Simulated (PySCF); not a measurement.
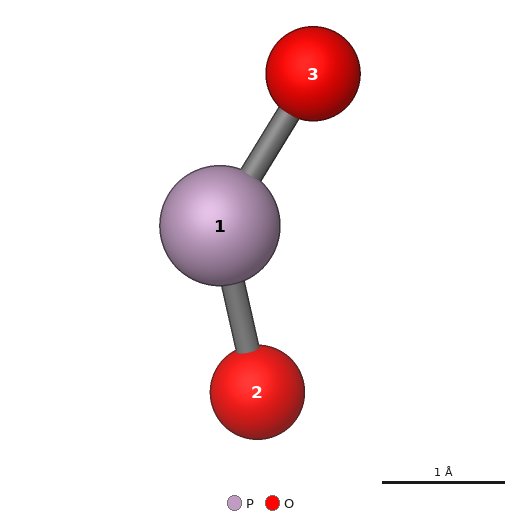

The view is orthographic, and the bar gives the scale. The species is neutral and a spin doublet. The geometry was computed by an optimisation with PBE0/def2-TZVP.

Write Cartesian coordinates in Å in the frame of the picture: x to the right, y up, z towards the viewer, origin at the mean of the atomic positions.

```xyz
3
PO2
P   -0.36   0.04   0.11
O   -0.05  -1.33  -0.32
O    0.41   1.29   0.21
```

The run behind this (3 atoms in its input) took 12 s (wall time) on 4 threads (processor not recorded).
